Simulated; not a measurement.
## Al2SSe monolayer in a perpendicular field

Wanted: the out-of-plane response of the Al2SSe monolayer. A positive field points along +c.

Program: an electronic-structure code. Level of theory: plane-wave DFT, PBE-D3(BJ), built-in PAW (set soft_1); PAW set soft_1. Results are calculated unless marked as measured.

## Step 1: Starting point

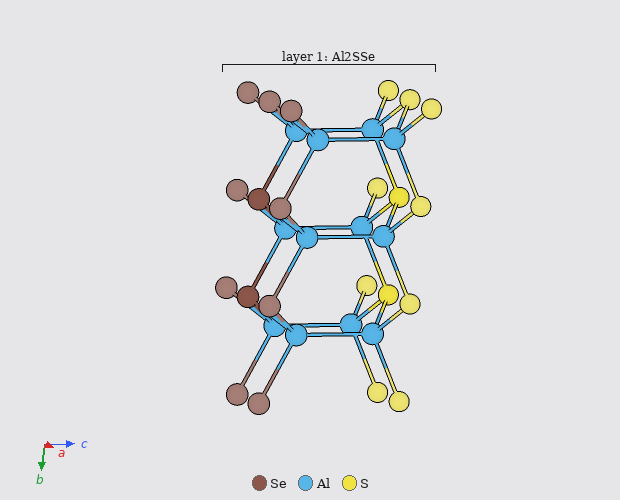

Start, viewed from the side, with the c axis across the page; selenium brown, aluminium blue, sulfur yellow. 1×2×1 cells are drawn. Some periodic images of atoms are drawn too.

The cell holds 4 atoms: 1 Se, 2 Al and 1 S. Its edges and angles: a = 3.689 Å, b = 3.689 Å, c = 39.951 Å, α = 90.0°, β = 90.0°, γ = 120.0°. Vacuum lies along c.

## Step 2: Relaxation

The starting cell is a guess, so the in-plane lattice and the atoms are relaxed first, with the slab cut off from its images along the normal.

The input, input.yaml:

```yaml
crystal:
  lattice:
    - [3.6894, 0.0, 0.0]
    - [-1.8447, 3.1951141247, 0.0]
    - [0.0, 0.0, 39.9508750211]
  atoms:
    - { symbol: Se, position: [0.3333333333, 0.6666666667, 0.4442956504] }
    - { symbol: Al, position: [0.0, 0.0, 0.4740851334] }
    - { symbol: Al, position: [0.0, 0.0, 0.5346595262] }
    - { symbol: S, position: [0.3333333333, 0.6666666667, 0.5557043496] }
  periodic: [true, true, false]
kpoints:
  mp_grid: { grid: [12, 12, 1] }
hamiltonian:
  xc: pbe
  dispersion: d3bj
  pseudopotentials: { kind: paw, paw: { folder: soft_1 } }
scf:
  occupations: { method: fermi_dirac, width: 0.05 }
  convergence: { dr2_threshold: 1.0e-09 }
relax:
  f_tol: 0.004
  max_steps: 90
  cell: {}
output:
  write_potential: true
  write_density: true
  volumetric_format: npy
```

The run is started by

```sh
$ dft run input.yaml --threads 2 --pin off --max-ram 3072MiB --backend cpu --events-out ev --progress --plain --runs-dir out
```

Numbers of over 12 decimals in the logs are rounded to 6 here.

Log:

```text
Warning: relax.cell: scf.convergence.dr2_threshold = 1e-9 eV is looser than the 1.91545388823e-10 eV advised for a relaxation that steers and ends on the stress (1e-10 eV for each atom of the cell: 4, times the square of relax.cell.stress_2d_tol = 0.05 N/m over 14.5 Å (the atoms' height at the walk's start and 5 Å past either face), 3.460e-2 GPa, over a crystal's default 0.05). What an SCF threshold leaves in a stress goes as its square root, and in the free energy as the threshold itself, and one threshold admits the most on a small cell: [figures from the program's tests cut] Set scf.convergence.dr2_threshold to 1.91545388823e-10 eV or tighter. [rest of the remark cut]
Engine: dft, aarch64-unknown-linux-gnu
Pseudopotentials: kind: paw
Pseudopotential: Se, paw, valence charge 16, recommended cutoff 420 eV (normal), soft_1/Se.paw
Pseudopotential: Al, paw, valence charge 3, recommended cutoff 420 eV (normal), soft_1/Al.paw
Pseudopotential: S, paw, valence charge 6, recommended cutoff 420 eV (normal), soft_1/S.paw
Functional definition: PBE
  parameter kappa = 0.804
  parameter beta = 0.066725
  exchange = pbe_x(kappa = kappa, mu = beta*pi^2/3)
  correlation = pbe_c(beta = beta)
Crystal: 4 atoms, lattice volume = 470.943 Å³
Basis set: ecut = 420 eV, 9217 PW (Γ), exchange–correlation on 50×50×540 points (8 copies of the dense FFT grid, shifted against one another)
Bands: 18, of which v1, the nominal top of the filled ones, is band 14 counted from 1 (13 counted from 0)
Symmetry: 6 space group operations
Space group: P3m1 (ITA 156), of the structure as read, at distance tolerance 7.8e-5 Å
k-points: 19 of 144 (time reversal used)
Non-local potential: Se, projectors of the file, l = 0: 2, l = 1: 2, l = 2: 3, l = 3: 1
Non-local potential: Al, projectors of the file, l = 0: 2, l = 1: 2, l = 2: 1
Non-local potential: S, projectors of the file, l = 0: 2, l = 1: 2, l = 2: 1
PAW form: soft (Blöchl's): semilocal exchange-correlation on the pseudo side does not see the compensation charge
PAW one-centre angular grid: Se, 590 points (default); XC on 64 Gauss nodes
PAW one-centre angular grid: Al, 110 points (default); XC on 64 Gauss nodes
PAW one-centre angular grid: S, 110 points (default); XC on 64 Gauss nodes
Initial density: superposition of atomic densities (neutral atoms: chi_scale 0, normalization atom)
Initial wavefunctions: pseudopotential atomic-orbital guess
Functional: x = pbe(κ = 0.804, μ = 0.219515), c = pbe(β = 0.066725)
SCF iter   1: F=—  HF=-7450.470615 eV  |F-HF|=—  |Δ(HF+E_count)|=         —  Δρ=1.74e-2  dr2=1.88e0  ethr=3.10e-3  ⟨swp⟩=15.6  Hψ=3279  notcnv=0
preconditioner: auto → Resta (q_TF=auto, 1.704 Å⁻¹)  ε∞=1.6  [insulator: Δε(μ)=2.035 eV  Ē_g=9.561 eV  σ=0.050 eV  W_gap=1.00  n_scr=20 (ndim 8)  ℏωp=7.3 eV  f_vac=0.776  D(μ)=0.00/eV (n_scr^D=0)  ε∞_Penn≈1.6  vacuum switching on, ρ_ref=6.6e-3 e/Å³]
SCF iter   2: F=—  HF=-7450.009504 eV  |F-HF|=—  |Δ(HF+E_count)|=   4.61e-1  Δρ=7.82e-3  dr2=2.66e-1  ethr=3.10e-3  ⟨swp⟩=3.1  Hψ=804  notcnv=0
SCF iter   3: F=—  HF=-7449.974134 eV  |F-HF|=—  |Δ(HF+E_count)|=   3.54e-2  Δρ=2.33e-3  dr2=1.17e-1  ethr=9.50e-4  ⟨swp⟩=4.3  Hψ=756  notcnv=0
SCF iter   4: F=—  HF=-7449.965316 eV  |F-HF|=—  |Δ(HF+E_count)|=   8.82e-3  Δρ=1.27e-3  dr2=6.04e-2  ethr=4.18e-4  ⟨swp⟩=4.1  Hψ=733  notcnv=0
SCF iter   5: F=—  HF=-7449.957738 eV  |F-HF|=—  |Δ(HF+E_count)|=   7.58e-3  Δρ=5.21e-4  dr2=5.56e-3  ethr=2.16e-4  ⟨swp⟩=3.2  Hψ=471  notcnv=0
SCF iter   6: F=—  HF=-7449.957846 eV  |F-HF|=—  |Δ(HF+E_count)|=   1.09e-4  Δρ=2.15e-4  dr2=2.13e-4  ethr=1.98e-5  ⟨swp⟩=2.6  Hψ=669  notcnv=0
SCF iter   7: F=—  HF=-7449.957874 eV  |F-HF|=—  |Δ(HF+E_count)|=   2.80e-5  Δρ=3.80e-5  dr2=9.46e-6  ethr=7.62e-7  ⟨swp⟩=3.6  Hψ=721  notcnv=0
SCF iter   8: F=—  HF=-7449.957883 eV  |F-HF|=—  |Δ(HF+E_count)|=   8.39e-6  Δρ=1.61e-5  dr2=1.01e-6  ethr=3.38e-8  ⟨swp⟩=2.8  Hψ=664  notcnv=0
SCF iter   9: F=—  HF=-7449.957891 eV  |F-HF|=—  |Δ(HF+E_count)|=   8.71e-6  Δρ=5.02e-6  dr2=1.37e-7  ethr=3.62e-9  ⟨swp⟩=3.1  Hψ=620  notcnv=0
SCF iter  10: F=—  HF=-7449.957891 eV  |F-HF|=—  |Δ(HF+E_count)|=   9.59e-8  Δρ=1.04e-6  dr2=1.10e-8  ethr=4.88e-10  ⟨swp⟩=2.7  Hψ=560  notcnv=0
SCF iter  11: F=-7449.957891 eV  HF=-7449.957891 eV  |F-HF|=4.13e-10  |Δ(HF+E_count)|=   4.03e-9  Δρ=1.85e-7  dr2=1.41e-10  ethr=3.57e-12  ⟨swp⟩=10.7  Hψ=2913  notcnv=0
SCF 1 converged in 11 iterations: F = -7449.957891 eV  dr2 = 1.41e-10
  Residual-converged pass: ⟨swp⟩=1.1  Hψ=422  notcnv=0  max |occ|·‖R‖ = 7.1e-9 eV (tolerance 1.0e-8 eV)  dr2=1.41e-10  dr2_onsite=9.99e-12  max |Δocc| = 5.4e-20
  greatest PAW one-centre occupation: 1.000 electrons in one spin orbital (limit 2), on the Se atom at site 0 (counted from 0), in its partial waves of l = 2
relax step   1: F+E_penalty+E_count = -7449.95789148 eV  Δ(F+E_penalty+E_count) = +0.000e0 eV  max|allowed force component| = 1.218e0 eV/Å  Δτ_max = 0.0000 Å  P = +0.782 N/m  Ω = 470.943 Å³  fix = [c, alpha, beta]  reactions: c +0.000 N/m  (11 SCF iters, accepted)
Crystal: 4 atoms, lattice volume = 462.116 Å³
Basis set: ecut = 420 eV, 8857 PW (Γ), exchange–correlation on 50×50×540 points (8 copies of the dense FFT grid, shifted against one another)
Initial density: handed on by an earlier stage of this run
Initial wavefunctions: those handed on with the density
iter 1 solved again at ethr=5.25e-4 eV; its pass at ethr=3.10e-3 eV (dr2=1.47e-1 eV) is discarded
SCF iter   1: F=—  HF=-7450.179318 eV  |F-HF|=—  |Δ(HF+E_count)|=         —  Δρ=3.80e-3  dr2=1.48e-1  ethr=5.25e-4  ⟨swp⟩=2.2  Hψ=3482  notcnv=0
preconditioner: auto → Resta (q_TF=auto, 1.710 Å⁻¹)  ε∞=1.6  [insulator: Δε(μ)=1.965 eV  Ē_g=9.191 eV  σ=0.050 eV  W_gap=1.00  n_scr=20 (ndim 8)  ℏωp=7.3 eV  f_vac=0.774  D(μ)=0.00/eV (n_scr^D=0)  ε∞_Penn≈1.6  vacuum switching on, ρ_ref=6.1e-3 e/Å³]
SCF iter   2: F=—  HF=-7450.159888 eV  |F-HF|=—  |Δ(HF+E_count)|=   1.94e-2  Δρ=1.98e-3  dr2=5.26e-2  ethr=5.25e-4  ⟨swp⟩=4.2  Hψ=711  notcnv=0  defer=1
SCF iter   3: F=—  HF=-7450.152092 eV  |F-HF|=—  |Δ(HF+E_count)|=   7.80e-3  Δρ=1.15e-3  dr2=8.58e-3  ethr=1.88e-4  ⟨swp⟩=4.1  Hψ=688  notcnv=0  defer=1
SCF iter   4: F=—  HF=-7450.153251 eV  |F-HF|=—  |Δ(HF+E_count)|=   1.16e-3  Δρ=6.79e-4  dr2=1.07e-2  ethr=3.06e-5  ⟨swp⟩=2.7  Hψ=633  notcnv=0
SCF iter   5: F=—  HF=-7450.151877 eV  |F-HF|=—  |Δ(HF+E_count)|=   1.37e-3  Δρ=2.32e-4  dr2=2.58e-4  ethr=3.06e-5  ⟨swp⟩=2.5  Hψ=490  notcnv=0
SCF iter   6: F=—  HF=-7450.151843 eV  |F-HF|=—  |Δ(HF+E_count)|=   3.37e-5  Δρ=7.12e-5  dr2=5.95e-5  ethr=9.22e-7  ⟨swp⟩=3.2  Hψ=722  notcnv=0
[...]
SCF iter   5: F=—  HF=-7450.155725 eV  |F-HF|=—  |Δ(HF+E_count)|=   2.04e-5  Δρ=3.30e-5  dr2=4.76e-6  ethr=5.26e-7  ⟨swp⟩=2.3  Hψ=464  notcnv=0
SCF iter   6: F=—  HF=-7450.155756 eV  |F-HF|=—  |Δ(HF+E_count)|=   3.04e-5  Δρ=1.16e-5  dr2=1.50e-6  ethr=1.70e-8  ⟨swp⟩=3.2  Hψ=656  notcnv=0
SCF iter   7: F=—  HF=-7450.155765 eV  |F-HF|=—  |Δ(HF+E_count)|=   8.97e-6  Δρ=5.03e-6  dr2=1.98e-7  ethr=5.35e-9  ⟨swp⟩=2.4  Hψ=499  notcnv=0
SCF iter   8: F=—  HF=-7450.155765 eV  |F-HF|=—  |Δ(HF+E_count)|=   2.54e-8  Δρ=9.58e-7  dr2=7.36e-9  ethr=7.08e-10  ⟨swp⟩=3.1  Hψ=634  notcnv=0
SCF iter   9: F=—  HF=-7450.155765 eV  |F-HF|=—  |Δ(HF+E_count)|=  9.53e-10  Δρ=4.58e-7  dr2=1.91e-9  ethr=2.63e-11  ⟨swp⟩=3.2  Hψ=658  notcnv=0
SCF iter  10: F=-7450.155765 eV  HF=-7450.155765 eV  |F-HF|=2.00e-11  |Δ(HF+E_count)|=  2.60e-10  Δρ=5.82e-8  dr2=1.60e-11  ethr=3.57e-12  ⟨swp⟩=11.2  Hψ=2394  notcnv=0
SCF 3 converged in 10 iterations: F = -7450.155765 eV  dr2 = 1.60e-11
relax step   3: F+E_penalty+E_count = -7450.15576453 eV  Δ(F+E_penalty+E_count) = -3.867e-3 eV  max|allowed force component| = 6.495e-2 eV/Å  Δτ_max = 0.0307 Å  P = -0.105 N/m  Ω = 458.773 Å³  energy of the carried Pulay correction = +2.395e-4 eV  fix = [c, alpha, beta]  reactions: c -0.000 N/m  (10 SCF iters, accepted)
[...]
relax step   4: F+E_penalty+E_count = -7450.15592706 eV  Δ(F+E_penalty+E_count) = -1.625e-4 eV  max|allowed force component| = 1.298e-2 eV/Å  Δτ_max = 0.0024 Å  P = -0.042 N/m  Ω = 458.615 Å³  energy of the carried Pulay correction = +2.426e-4 eV  fix = [c, alpha, beta]  reactions: c -0.000 N/m  (7 SCF iters, accepted)
[...]
relax step   5: F+E_penalty+E_count = -7450.15594672 eV  Δ(F+E_penalty+E_count) = -1.966e-5 eV  max|allowed force component| = 4.413e-3 eV/Å  Δτ_max = 0.0011 Å  P = -0.002 N/m  Ω = 458.289 Å³  energy of the carried Pulay correction = +2.491e-4 eV  fix = [c, alpha, beta]  reactions: c -0.000 N/m  (7 SCF iters, accepted)
[...]
relax step   6: F+E_penalty+E_count = -7450.15594716 eV  Δ(F+E_penalty+E_count) = -4.438e-7 eV  max|allowed force component| = 1.400e-3 eV/Å  Δτ_max = 0.0004 Å  P = +0.003 N/m  Ω = 458.307 Å³  energy of the carried Pulay correction = +2.488e-4 eV  fix = [c, alpha, beta]  reactions: c +0.000 N/m  (5 SCF iters, accepted)
Initial wavefunctions: pseudopotential atomic-orbital guess (no wavefunctions were taken with the density)
iter 1 solved again at ethr=2.53e-6 eV; its pass at ethr=3.10e-3 eV (dr2=7.08e-4 eV) is discarded
SCF iter   1: F=—  HF=-7450.155696 eV  |F-HF|=—  |Δ(HF+E_count)|=         —  Δρ=8.44e-6  dr2=2.45e-7  ethr=2.53e-6  ⟨swp⟩=4.4  Hψ=4325  notcnv=0
eigensolver tolerance schedule: the retry pair's looser diagonalisation over-reported the residual by 2891.01 of it (diagonalisation noise at an unbounded share of the residual, at the tolerance the schedule requests for it); recorded, not acted on — ethr = c·dr2/N_el stays at c = 1.0e-1
SCF iter   2: F=—  HF=-7450.155735 eV  |F-HF|=—  |Δ(HF+E_count)|=   3.98e-5  Δρ=5.26e-6  dr2=3.06e-7  ethr=8.75e-10  ⟨swp⟩=5.5  Hψ=1130  notcnv=0
SCF iter   3: F=—  HF=-7450.155735 eV  |F-HF|=—  |Δ(HF+E_count)|=   3.88e-8  Δρ=2.96e-6  dr2=3.17e-8  ethr=8.75e-10  ⟨swp⟩=2.1  Hψ=438  notcnv=0
SCF iter   4: F=—  HF=-7450.155735 eV  |F-HF|=—  |Δ(HF+E_count)|=   2.44e-8  Δρ=1.28e-6  dr2=3.78e-8  ethr=1.13e-10  ⟨swp⟩=3.5  Hψ=726  notcnv=0
SCF iter   5: F=—  HF=-7450.155735 eV  |F-HF|=—  |Δ(HF+E_count)|=   1.51e-9  Δρ=5.85e-7  dr2=7.66e-9  ethr=1.13e-10  ⟨swp⟩=2.0  Hψ=412  notcnv=0
SCF iter   6: F=—  HF=-7450.155735 eV  |F-HF|=—  |Δ(HF+E_count)|=  6.90e-10  Δρ=3.71e-7  dr2=1.09e-9  ethr=2.74e-11  ⟨swp⟩=2.0  Hψ=408  notcnv=0
SCF iter   7: F=-7450.155735 eV  HF=-7450.155735 eV  |F-HF|=3.27e-11  |Δ(HF+E_count)|=  2.46e-11  Δρ=4.77e-8  dr2=7.50e-12  ethr=3.57e-12  ⟨swp⟩=15.1  Hψ=2863  notcnv=0
SCF 7 converged in 7 iterations: F = -7450.155735 eV  dr2 = 7.50e-12
  Residual-converged pass: ⟨swp⟩=1.1  Hψ=420  notcnv=0  max |occ|·‖R‖ = 7.0e-9 eV (tolerance 1.0e-8 eV)  dr2=7.50e-12  dr2_onsite=4.33e-12  max |Δocc| = 1.4e-18
relax step   7: F+E_penalty+E_count = -7450.15573535 eV  Δ(F+E_penalty+E_count) = +2.118e-4 eV  max|allowed force component| = 1.450e-3 eV/Å  Δτ_max = 0.0000 Å  P = -0.001 N/m  Ω = 458.307 Å³  fix = [c, alpha, beta]  reactions: c -0.000 N/m  stress off target by 5.69e-4 N/m on what of the cell is left free  SCF on the basis re-selected at this cell (its energy is not comparable with the rows above)  (7 SCF iters)
basis re-selected at this cell: Δ(F+E_penalty+E_count) = +2.118e-4 eV, ΔP = -0.003 N/m vs the last step (what re-selecting the basis moved, of the pressure what is left beyond the Pulay correction that the steps carried, after the strain that the cell walked since its last selection, with what the two solves' SCF thresholds leave and, on support functions, any second-order correction that the steps lacked; it is no m [...]
WARN: The output density's exchange-correlation potential varies sharply where the density is thin. Do not read a vacuum level from v_tot or v_xc, or from such a field of the output density. On a cell that repeats whose density bears no net charge and no dipole along the vacuum's axis use v_es (v_loc + v_h of the components); under efield.dipole_correction with no amplitude use v_es + v_field, which holds any externa [...]
SCF converged after 7 iterations
Free energy (F): -7450.155735 eV
Harris-Foulkes:  -7450.155735 eV  (|F-HF|=3.27e-11)
Internal energy: -7450.155735 eV  (E = F + TS)
E sigma→0 (E₀):  -7450.155735 eV
Fermi energy:    -4.963245 eV
--- Per-component energies (eV) ---
  E_band       = -721.238715
  E_kinetic    = 261.724150
  E_local      = -50416.071200  (includes V_loc(G=0)·N_el)
  E_nonlocal   = -300.090634
  E_hartree    = 25084.363677
  E_xc         = -249.234046
  E_vxc        = -231.077759  (∫ρ·V_xc dr)
  E_paw        = -3677.252191  (= ΣΔE_a)
  E_vpaw       = -204.450251  (= ΣTr[D̂ρ^β])
  E_aug_tail   = -0.000368  (compensation charges beyond the density's cutoff)
  E_ewald      = 21847.259733
  E_disp       = -0.854856  (pairwise vdW)
  E_smearing   = -0.000000  (= −TS)
  E_closure    = -0.000000  (closes the sum)
  Σ components = -7450.155735   (vs F -7450.155735, Δ=0.00e0)
--- Forces (eV/Å), atoms counted from 1 ---
  atom   1  Se    -0.00000000    -0.00000000    -0.00137374
  atom   2  Al     0.00000000     0.00000000     0.00145021
  atom   3  Al     0.00000000     0.00000000    -0.00042908
  atom   4  S     -0.00000000    -0.00000000     0.00035276
  max |Σ_I F_I| component: 1.46e-7 eV/Å
--- 2D stress c σ (N/m, compression-positive) ---
       -0.000569      -0.000000      -0.000000
        0.000000      -0.000569      -0.000000
       -0.000000      -0.000000      -0.000000
  P = ½ c Tr σ = -0.0006 N/m
--- Band table (eV; the first three rows and the last of 19) ---
  k-point 0: bands = [... 10 lower, -7.5015, -6.2513, -6.2513, -6.2484, -2.8176, -1.8670, -0.6230, -0.6230]
  k-point 1: bands = [... 10 lower, -7.5843, -6.8104, -6.3633, -6.1522, -2.4458, -1.4873 (-1.4873°), -0.9497, -0.4763]
  k-point 2: bands = [... 10 lower, -7.8354, -7.7938, -6.6399, -6.0688, -2.1114, -1.7414, -0.5464, -0.4560]
  k-point 18: bands = [... 10 lower, -9.6788, -8.2535, -7.5371, -6.8333, -3.9300, -1.6551, -1.4324, -0.6262]
  ° read free of the cell's end (the report's vacuum.weakly_bound_levels)
--- Relaxed structure (6 steps of the walk, 6 accepted, 1 SCFs on fresh bases) ---
  F+E_penalty+E_count = -7450.15573535 eV   max|allowed force component| = 1.450e-3 eV/Å   (the final SCF, on the basis selected at the relaxed cell)
  cell:  # Å, volume = 458.3066 Å³
    - [3.639566, 0, 0]
    - [-1.819783, 3.151957, 0]
    - [0, 0, 39.9508750211]
  atoms:
    - { symbol: Se, position: [0.333333, 0.666667, 0.440712] }
    - { symbol: Al, position: [0, -3.7007434155248937e-17, 0.471197] }
    - { symbol: Al, position: [0, -3.7007434155248937e-17, 0.535529] }
    - { symbol: S, position: [0.333333, 0.666667, 0.561308] }
```

Elapsed: 1.7 min, on 2 threads of Arm Neoverse N1, shared host; peak memory 0.64 GiB; 3.4 min of CPU time.

Relaxation path:

| step | energy less that of the first step (eV) | largest force component (eV/Å) | volume (Å³) |
| --- | --- | --- | --- |
| 1 | 0.0000 | 1.2182 | 470.94 |
| 2 | -0.1940 | 0.1669 | 462.12 |
| 3 | -0.1979 | 0.0649 | 458.77 |
| 4 | -0.1980 | 0.0130 | 458.62 |
| 5 | -0.1981 | 0.0044 | 458.29 |
| 6 | -0.1981 | 0.0014 | 458.31 |
| 7* | -0.1978 | 0.0014 | 458.31 |

Relaxation steps marked * repeat the geometry before them on a plane-wave basis chosen anew for their cell, so energy and pressure can jump there.

Forces are held to the 6 operations that the run works with; a distortion that breaks them can't arise in this run.

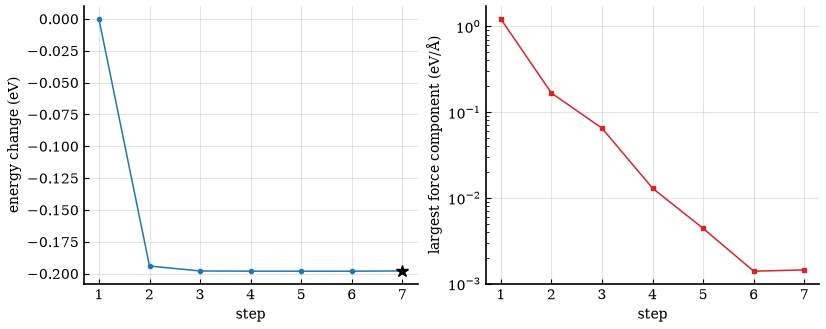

Energy and largest force along the relaxation. Stars mark steps on a basis chosen anew.

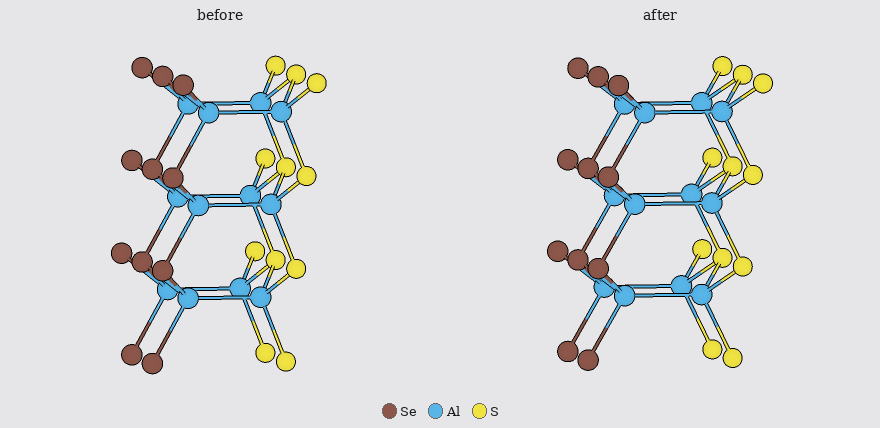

Before and after, at one scale.

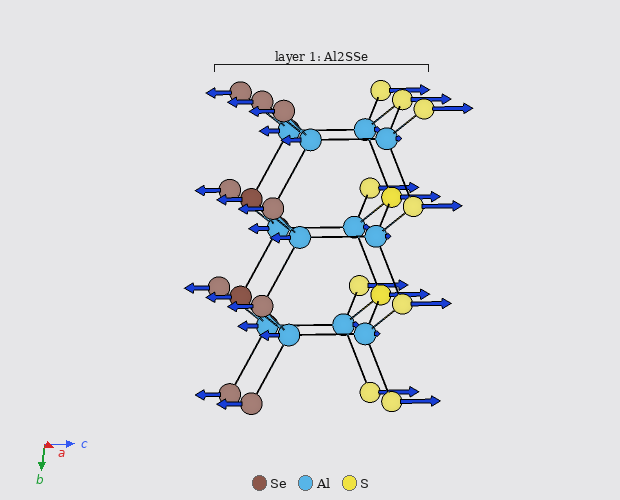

Displacements in the relaxation, exaggerated, measured against the changing cell; the longest in the cell stands for 0.22 Å. 1×2×1 cells are drawn. Some periodic images of atoms are drawn too.

| cell as run | before | after | change |
| --- | --- | --- | --- |
| a (Å) | 3.689 | 3.640 | -1.4 % |
| b (Å) | 3.689 | 3.640 | -1.4 % |

The atoms that moved most (Å, along periodic axes as changes of fractional coordinates times the final cell, across vacuum about the mean position):

| atom | dx | dy | dz | length |
| --- | --- | --- | --- | --- |
| S4 | 0.000 | 0.000 | 0.224 | 0.224 |
| Se1 | 0.000 | 0.000 | -0.143 | 0.143 |
| Al2 | 0.000 | 0.000 | -0.115 | 0.115 |
| Al3 | 0.000 | 0.000 | 0.035 | 0.035 |

Final coordinates:

```cif
data_structure
_symmetry_space_group_name_H-M 'P 1'
_symmetry_Int_Tables_number 1
_cell_length_a 3.6396
_cell_length_b 3.6396
_cell_length_c 39.9509
_cell_angle_alpha 90.000
_cell_angle_beta 90.000
_cell_angle_gamma 120.000
_cell_volume 458.31
loop_
_atom_site_label
_atom_site_type_symbol
_atom_site_fract_x
_atom_site_fract_y
_atom_site_fract_z
_atom_site_occupancy
Se1 Se 0.33333 0.66667 0.44071 1
Al2 Al 0.00000 0.00000 0.47120 1
Al3 Al 0.00000 0.00000 0.53553 1
S4 S 0.33333 0.66667 0.56131 1
```

Numbers from this step:

| Quantity | Value |
| --- | --- |
| gap on the k-mesh | 2.065 eV |

The lattice constant a goes from 3.689 to 3.640 Å.

(Continued in part 2 of 2.)

[Logs are printed without paths, hosts, clocks, repeated set-up lines and the standing remarks that a program may print on its own settings, such as how far it seeks lower states.]

[Hosts, paths, dates, database ids (printed as entryN), source tags and the programs' standing remarks are cut or masked in the printed files.]

[Maps of the electrostatic potential energy from the program leave out the sawtooth potential of an applied field or a dipole correction, so their vacuum need not be flat; planar profiles and work functions include it.]
